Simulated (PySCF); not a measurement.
# C4H4ClN (SMILES Clc1ccc[nH]1) at 6 levels

We compute a comparison of 6 runs (HF/STO-3G, HF/6-31G*, HF/def2-SVP, B3LYP/6-31G*, PBE/cc-pVDZ, PBE0/def2-SVP) of C4H4ClN. 

The calculation is run with PySCF 2.14.0.

### Step 1. The structure to begin with

C4H4ClN: 10 atoms, total charge 0, spin state singlet. As SMILES, `Clc1ccc[nH]1`. The shape is that of a PBE0-D4/def2-TZVP optimisation.

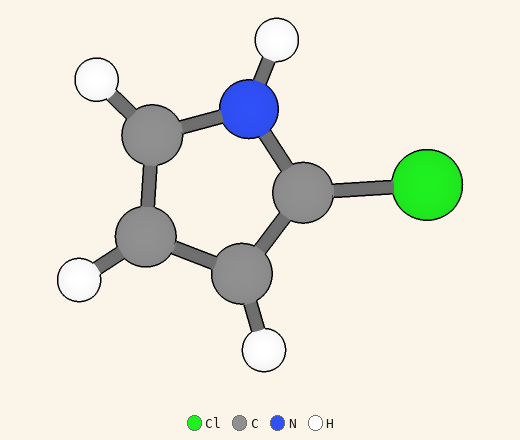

The structure, seen from a chosen angle (chlorine green, carbon grey, nitrogen blue, hydrogen white).

### Step 2. Energy and forces at HF/STO-3G (run 1)

input.py

```python
import pyscf.grad
from pyscf import gto

system = gto.M(
    atom='''
Cl     3.197228     0.526478    -4.176484
C      1.287659     0.054235    -1.628566
C      0.722820    -2.107989    -0.328245
C     -0.968674    -1.393484     1.622708
C     -1.364004     1.157268     1.433168
N      0.026267     2.023330    -0.562571
H      1.444318    -3.966913    -0.739828
H     -1.802610    -2.627286     3.013546
H     -2.510501     2.421306     2.544138
H      0.124911     3.816680    -1.172386
''',
    charge=0,
    basis='sto-3g',
    verbose=3,
    spin=0,
    max_memory=1860,
    unit='bohr',
)

mf = system.RHF()
mf.conv_tol = 1e-10
mf.kernel()
if not mf.converged:
    mf = mf.newton().run(mf.mo_coeff, mf.mo_occ)

e_final = mf.e_tot
print('Final energy', e_final)
grad = mf.Gradients().kernel()
mf.analyze()
```

Run with:

```sh
$ OMP_NUM_THREADS=1 python input.py
```

Standard output:

```text
converged SCF energy = -660.224238710843
[... 12 lines left out ...]
MO #3   energy= -11.1158898298312  occ= 2
[... 6 lines left out ...]
MO #10  energy= -7.84433577708669  occ= 2
[... 6 lines left out ...]
MO #17  energy= -0.661652415850765 occ= 2
[... 6 lines left out ...]
MO #24  energy= -0.405159478605512 occ= 2
[... 6 lines left out ...]
MO #31  energy= 0.648205108876479  occ= 0
[... 6 lines left out ...]
MO #38  energy= 1.1198816370086    occ= 0
[... 11 lines left out ...]
Dipole moment(X, Y, Z, Debye): -1.19232,  1.51337,  1.10191
```

Run time: 2.5 s. Hardware: 1 thread of Intel Xeon Platinum 8375C at 2.90GHz (Ice Lake), shared host; peak memory 0.12 GiB.

### Step 3. Energy and forces at HF/6-31G(d) (spherical functions) (run 2)

start.xyz

```xyz
10
C4H4ClN
Cl     1.691900     0.278600    -2.210100
C      0.681400     0.028700    -0.861800
C      0.382500    -1.115500    -0.173700
C     -0.512600    -0.737400     0.858700
C     -0.721800     0.612400     0.758400
N      0.013900     1.070700    -0.297700
H      0.764300    -2.099200    -0.391500
H     -0.953900    -1.390300     1.594700
H     -1.328500     1.281300     1.346300
H      0.066100     2.019700    -0.620400
```

run.py

```python
# Clc1ccc[nH]1
from pyscf import gto

system = gto.Mole()
system.atom = 'start.xyz'
system.charge = 0
system.verbose = 3
system.basis = '6-31g*'
system.max_memory = 1860
system.spin = 0
system.build()

mf = system.RHF()
mf.conv_tol = 1e-10
mf.kernel()
if not mf.converged:
    mf = mf.newton().run(mf.mo_coeff, mf.mo_occ)

etot = mf.e_tot
print('E(%s) = %.9f' % ('HF', etot))
grad = mf.nuc_grad_method().kernel()
mf.analyze()
```

Run with:

```sh
$ OMP_NUM_THREADS=1 python run.py
```

Standard output:

```text
converged SCF energy = -667.702608673499
[... 25 lines left out ...]
MO #16  energy= -0.78501248563931  occ= 2
[... 15 lines left out ...]
MO #32  energy= 0.308856398243463  occ= 0
[... 15 lines left out ...]
MO #48  energy= 0.85308295286284   occ= 0
[... 15 lines left out ...]
MO #64  energy= 1.33773469704099   occ= 0
[... 15 lines left out ...]
MO #80  energy= 2.36255486560175   occ= 0
[... 15 lines left out ...]
MO #96  energy= 3.39797511129688   occ= 0
[... 11 lines left out ...]
Dipole moment(X, Y, Z, Debye): -0.96428,  1.51277,  0.81308
```

It took 14 s on 1 thread of Intel Xeon Platinum 8375C at 2.90GHz (Ice Lake), shared host; peak memory 0.2 GiB.

Runs 3 to 5 aren't shown in full; the table further down has their settings and results.

### Step 4. Energy and forces at PBE0/def2-SVP (run 6)

geometry.xyz

```xyz
10
C4H4ClN
Cl     1.691900     0.278600    -2.210100
C      0.681400     0.028700    -0.861800
C      0.382500    -1.115500    -0.173700
C     -0.512600    -0.737400     0.858700
C     -0.721800     0.612400     0.758400
N      0.013900     1.070700    -0.297700
H      0.764300    -2.099200    -0.391500
H     -0.953900    -1.390300     1.594700
H     -1.328500     1.281300     1.346300
H      0.066100     2.019700    -0.620400
```

run.py

```python
import pyscf.grad
from pyscf import gto, dft

mol = gto.Mole()
mol.atom = 'geometry.xyz'
mol.max_memory = 1860
mol.basis = 'def2-svp'
mol.verbose = 4
mol.build()

mf = dft.RKS(mol, xc='pbe0')
mf.conv_tol = 1e-10
mf.grids.level = 5
mf.kernel()
if not mf.converged:
    mf = mf.newton().run(mf.mo_coeff, mf.mo_occ)

e_tot = mf.e_tot
print('Final energy', e_tot)
grad = mf.Gradients().kernel()
dip = mf.dip_moment()
pop, q = mf.mulliken_pop()
```

Run with:

```sh
$ OMP_NUM_THREADS=1 python run.py
```

Standard output:

```text
PySCF version 2.14.0

[... 79 lines left out ...]
converged SCF energy = -669.081093387003
Final energy -669.0810933870033
[... 12 lines left out ...]
Dipole moment(X, Y, Z, Debye): -0.71955,  1.65238,  0.46517
[... 119 lines left out ...]
charge of    9H =      0.13831
```

Wall time 41 s (1 thread of Intel Xeon Platinum 8375C at 2.90GHz (Ice Lake), shared host); peak memory 1.1 GiB.

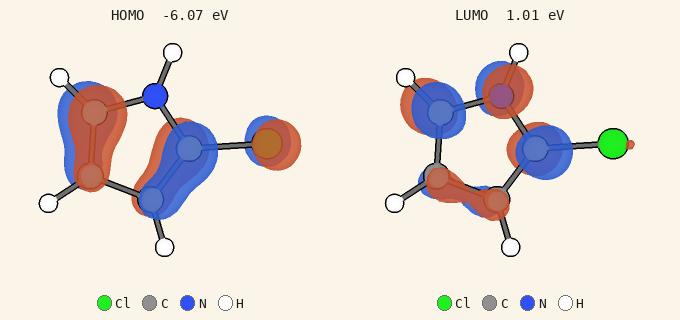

Frontier orbitals of this run, surfaces at ±0.2 Å^-3/2.

### Step 5. The series

| run | level | Cartesian functions | integration grid | energy (Eh) | dipole moment (D) | HOMO energy (eV) | LUMO energy (eV) | wall time |
| --- | --- | --- | --- | --- | --- | --- | --- | --- |
| 1 | HF/STO-3G | no | – | -660.224239 | 2.22 | -6.79 | 8.16 | 2.5 s |
| 2 | HF/6-31G* (spherical functions) | no | – | -667.702609 | 1.97 | -8.07 | 5.10 | 14 s |
| 3 | HF/def2-SVP | no | – | -667.426155 | 1.92 | -8.20 | 4.72 | 11 s |
| 4 | B3LYP/6-31G* (Cartesian functions) | yes | 5 | -669.758184 | 1.89 | -5.63 | 1.04 | 41 s |
| 5 | PBE/cc-pVDZ | no | 5 | -669.337674 | 1.86 | -4.94 | 0.11 | 44 s |
| 6 | PBE0/def2-SVP | no | 5 | -669.081093 | 1.86 | -6.07 | 1.01 | 41 s |

### Step 6. Outcome

```
                       quantity          value
            run 6: total energy  -669.08109 Eh
           run 6: dipole moment         1.86 D
             run 6: HOMO energy       -6.07 eV
             run 6: LUMO energy        1.01 eV
           run 6: HOMO–LUMO gap        7.08 eV
run 6: largest force on an atom     0.374 eV/Å
```

The dipole moment (its size) runs from 1.86 D (PBE/cc-pVDZ) to 2.22 D (HF/STO-3G). The two ends differ in method and basis. The HOMO–LUMO gap runs from 5.05 eV (PBE/cc-pVDZ) to 14.95 eV (HF/STO-3G). Totals of different functionals can't be ranked against each other. In run 1 the basis is minimal, so the values are rough. All runs together took 2.6 min, the longest 44 s.
